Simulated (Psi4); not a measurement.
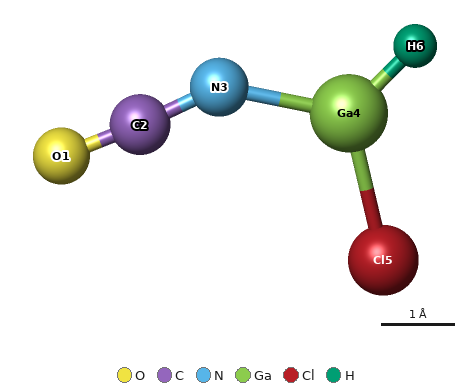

Figure 1. The structure as given in the input (ball-and-stick view, seen at a tilt; atoms are numbered from 1 in the order of the input). Sticks mark near contacts. Bond lengths as drawn: Cl–Ga 2.13 Å, C–N 1.20 Å, C–O 1.16 Å, Ga–H 1.31 Å and Ga–N 1.82 Å.

**Single-point calculation, with input and output: CHClGaNO**

The run: single-point calculation of CHClGaNO, SMILES O=C=[N][GaH][Cl]. Method and program: CAM-B3LYP/def2-SVP, RKS (Psi4 1.11).

### What the program printed
```
Psi4 1.11 release

   => Loading Basis Set <=

    Name: DEF2-SVP
    Role: ORBITAL
    Keyword: BASIS

         ---------------------------------------------------------
                                   SCF
                              RKS Reference
                        1 Threads,   1525 MiB Core
         ---------------------------------------------------------

  ==> Geometry <==

    Molecular point group: c1
    Full point group: C1

    Geometry (in Angstrom), charge = 0, multiplicity = 1:

       Center              X                  Y                   Z               Mass
    ------------   -----------------  -----------------  -----------------  -----------------
         O           -1.156974147049    -2.899025389956    -0.852408843611    15.994914619570
         C           -1.148574147049    -1.758425389956    -0.623308843611    12.000000000000
         N           -1.213574147049    -0.577125389956    -0.403608843611    14.003074004430
         GA          -0.208274147049     0.851974610044     0.119991156389    68.925573500000
         CL           1.840625852951     0.422174610044     0.522091156389    34.968852682000
         H           -0.721155147049     2.050452610044     0.236439156389     1.007825032230

  Running in c1 symmetry.

  Rotational constants: A =      0.16264  B =      0.04929  C =      0.03782 [cm^-1]
  Rotational constants: A =   4875.88329  B =   1477.53347  C =   1133.92227 [MHz]
  Nuclear repulsion =  380.381845454975860

  Charge       = 0
  Multiplicity = 1
  Electrons    = 70
  Nalpha       = 35
  Nbeta        = 35

  ==> Algorithm <==

  SCF Algorithm Type is DF.
  DIIS enabled.
  MOM disabled.
  Fractional occupation disabled.
  Guess Type is SAD.
  Energy threshold   = 1.00e-06
  Density threshold  = 1.00e-06
  Integral threshold = 1.00e-12

  ==> Primary Basis <==

  Basis Set: DEF2-SVP
    Blend: DEF2-SVP
    Number of shells: 41
    Number of basis functions: 97
    Number of Cartesian functions: 104
    Spherical Harmonics?: true
    Max angular momentum: 2

  ==> DFT Potential <==

   => LibXC <=

    Version 7.1.2

   => Composite Functional: CAM-B3LYP <=

    CAM-B3LYP Hyb-GGA Exchange-Correlation Functional

    Deriv               =              1
    GGA                 =           TRUE
    Meta                =          FALSE

    Exchange Hybrid     =           TRUE
    MP2 Hybrid          =          FALSE

   => Exchange Functionals <=

    0.3500         Becke 88 [omega = 0.3300]
    0.4600   Short-range recipe for B88 functional - erf [omega = 0.3300]

   => Exact (HF) Exchange <=

    0.4600            HF,LR [omega = 0.3300]
    0.1900               HF

   => Correlation Functionals <=

    0.1900   Vosko, Wilk & Nusair (VWN5)
    0.8100   Lee, Yang & Parr

   => LibXC Density Thresholds  <==

    XC_HYB_GGA_XC_CAM_B3LYP:  1.00E-14

   => Molecular Quadrature <=

    Radial Scheme          =       TREUTLER
    Pruning Scheme         =           NONE
    Nuclear Scheme         =       TREUTLER

    Blocking Scheme        =         OCTREE
    BS radius alpha        =              1
    Pruning alpha          =              1
    Radial Points          =             75
    Spherical Points       =            302
    Total Points           =         129727
    Total Blocks           =           1062
    Max Points             =            256
    Max Functions          =             90
    Weights Tolerance      =       1.00E-15

   => Loading Basis Set <=

    Name: (DEF2-SVP AUX)
    Role: JKFIT
    Keyword: DF_BASIS_SCF

  ==> Integral Setup <==

  DFHelper Memory: AOs need 0.130 GiB; user supplied 0.870 GiB.
  SCF_SUBTYPE=INCORE selected. In-core MEM_DF algorithm will be used.
  Using in-core AOs.

  ==> MemDFJK: Density-Fitted J/K Matrices <==

    J tasked:                   Yes
    K tasked:                   Yes
    wK tasked:                  Yes
    Omega:                3.300E-01
    Memory [MiB]:               890
    Algorithm:                 Core
    Schwarz Cutoff:           1E-12
    Mask sparsity (%):       7.4184
    Fitting Condition:        1E-10

   => Auxiliary Basis Set <=

  Basis Set: (DEF2-SVP AUX)
    Blend: DEF2-UNIVERSAL-JKFIT
    Number of shells: 179
    Number of basis functions: 641
    Number of Cartesian functions: 821
    Spherical Harmonics?: true
    Max angular momentum: 5

  Cached 100.0% of DFT collocation blocks in 0.248 [GiB].

  Minimum eigenvalue in the overlap matrix is 2.9034798229E-03.
  Reciprocal condition number of the overlap matrix is 6.8278940706E-04.
    Using symmetric orthogonalization.

  ==> Pre-Iterations <==

  SCF Guess: Superposition of Atomic Densities via on-the-fly atomic UHF (no occupation information).

   -------------------------
    Irrep   Nso     Nmo
   -------------------------
     A         97      97
   -------------------------
    Total      97      97
   -------------------------

  ==> Iterations <==

                           Total Energy        Delta E     RMS |[F,P]|

   @DF-RKS iter SAD: -2549.66950452572291   -2.54967e+03   0.00000e+00
   @DF-RKS iter   1: -2551.58862093448215   -1.91912e+00   2.62121e-02 DIIS/ADIIS
   @DF-RKS iter   2: -2527.09000141935257    2.44986e+01   1.05596e-01 ADIIS
   @DF-RKS iter   3: -2552.19392238724504   -2.51039e+01   2.56990e-02 DIIS/ADIIS
   @DF-RKS iter   4: -2553.33500528240302   -1.14108e+00   1.99938e-03 DIIS/ADIIS
   @DF-RKS iter   5: -2553.33539791995463   -3.92638e-04   1.95284e-03 DIIS/ADIIS
   @DF-RKS iter   6: -2553.34805010456466   -1.26522e-02   3.09855e-04 DIIS/ADIIS
   @DF-RKS iter   7: -2553.34841167853210   -3.61574e-04   9.90883e-05 DIIS
   @DF-RKS iter   8: -2553.34844938849255   -3.77100e-05   2.98080e-05 DIIS
   @DF-RKS iter   9: -2553.34845309626280   -3.70777e-06   5.48099e-06 DIIS
   @DF-RKS iter  10: -2553.34845326151390   -1.65251e-07   1.04388e-06 DIIS
   @DF-RKS iter  11: -2553.34845327267612   -1.11622e-08   3.21066e-07 DIIS
  Energy and wave function converged.

  ==> Post-Iterations <==

   Electrons on quadrature grid:
      Ntotal   =   70.0000078762 ; deviation = 7.876e-06

    Orbital Energies [Eh]
    ---------------------

    Doubly Occupied:

       1A   -372.647532     2A   -101.568335     3A    -46.027943
       4A    -40.796588     5A    -40.792626     6A    -40.791884
       7A    -19.256363     8A    -14.415382     9A    -10.405467
      10A     -9.523459    11A     -7.290397    12A     -7.285570
      13A     -7.284458    14A     -5.630263    15A     -3.922012
      16A     -3.914412    17A     -3.912814    18A     -1.179998
      19A     -1.013705    20A     -0.979552    21A     -0.974724
      22A     -0.969625    23A     -0.968359    24A     -0.961170
      25A     -0.881755    26A     -0.632410    27A     -0.571888
      28A     -0.539317    29A     -0.538803    30A     -0.499303
      31A     -0.441464    32A     -0.399224    33A     -0.386498
      34A     -0.368262    35A     -0.365094

    Virtual:

      36A     -0.028590    37A      0.033522    38A      0.074249
      39A      0.092631    40A      0.126646    41A      0.132206
      42A      0.169555    43A      0.232666    44A      0.281644
      45A      0.284130    46A      0.327892    47A      0.368509
      48A      0.431617    49A      0.432316    50A      0.479062
      51A      0.496829    52A      0.534863    53A      0.541003
      54A      0.635461    55A      0.658115    56A      0.726313
      57A      0.836542    58A      0.853593    59A      0.855233
      60A      0.869342    61A      0.884425    62A      0.910061
      63A      0.951982    64A      0.973506    65A      1.002623
      66A      1.042807    67A      1.046983    68A      1.094585
      69A      1.148959    70A      1.184979    71A      1.234483
      72A      1.275303    73A      1.350109    74A      1.602740
      75A      1.628831    76A      1.642967    77A      1.643507
      78A      1.655098    79A      1.732995    80A      1.818422
      81A      1.900675    82A      2.062172    83A      2.068264
      84A      2.081308    85A      2.167734    86A      2.304929
      87A      2.390182    88A      2.583967    89A      2.608130
      90A      2.715499    91A      2.725120    92A      2.759020
      93A      2.871946    94A      3.389145    95A      3.487196
      96A      3.543910    97A      3.870489

    Final Occupation by Irrep:
              A
    DOCC [    35 ]
    NA   [    35 ]
    NB   [    35 ]

  @DF-RKS Final Energy: -2553.34845327267612

   => Energetics <=

    Nuclear Repulsion Energy =            380.3818454549758599
    One-Electron Energy =               -4304.9463286708360101
    Two-Electron Energy =                1467.2059799084402130
    DFT Exchange-Correlation Energy =     -95.9899499652565851
    Empirical Dispersion Energy =           0.0000000000000000
    VV10 Nonlocal Energy =                  0.0000000000000000
    Total Energy =                      -2553.3484532726761245

Computation Completed

Properties will be evaluated at   0.000000,   0.000000,   0.000000 [a0]

Properties computed using the SCF density matrix

 Multipole Moments:

 ------------------------------------------------------------------------------------
     Multipole            Electronic (a.u.)      Nuclear  (a.u.)        Total (a.u.)
 ------------------------------------------------------------------------------------

 L = 1.  Multiply by 2.5417464519 to convert [e a0] to [Debye]
 Dipole X            :          0.7517378           -1.0001778           -0.2484400
 Dipole Y            :          5.0372506           -4.0515715            0.9856792
 Dipole Z            :          1.1814183           -1.0443969            0.1370213
 Magnitude           :                                                    1.0257001

 ------------------------------------------------------------------------------------

	total time  =          4 seconds =       0.07 minutes

    Psi4 run time: 0:00:04.29
```

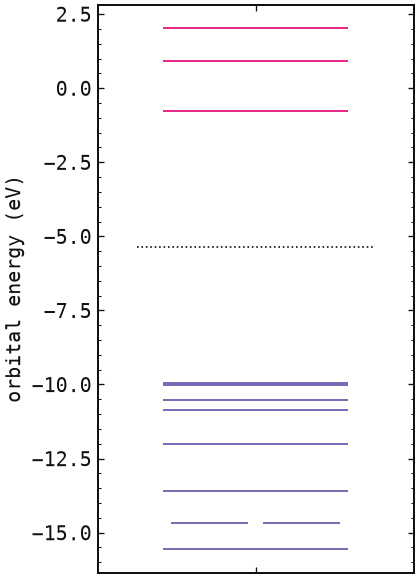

Figure 2. Orbital energies near the frontier; the dotted line parts filled from empty levels, and levels within 0.02 eV of each other stand side by side. Highest filled −9.93 eV, lowest empty −0.78 eV, 9.15 eV apart.

This output came from the following input.

### The input (job.inp)
```
memory 1.6 GB

molecule system {
  0 1
  O     -0.790719    -2.415078    -0.676148
  C     -0.782319    -1.274478    -0.447048
  N     -0.847319    -0.093178    -0.227348
  Ga     0.157981     1.335922     0.296252
  Cl     2.206881     0.906122     0.698352
  H     -0.354900     2.534400     0.412700
  units angstrom
  symmetry c1
}

set {
  basis def2-SVP
}

result, w = energy("cam-b3lyp", return_wfn=True)
```

Launched with:
```bash
psi4 job.inp job.out -n 1
```

### Results in brief

```tsv
quantity	value
outcome	converged
total energy	−2553.348453 hartree
basis functions	97
HOMO	−9.93 eV
LUMO	−0.78 eV
dipole moment	2.61 D
hardware	1 thread of AMD EPYC (Zen 5), 32 GiB of memory available, shared host
wall time	5.1 s
peak memory	0.61 GiB
```
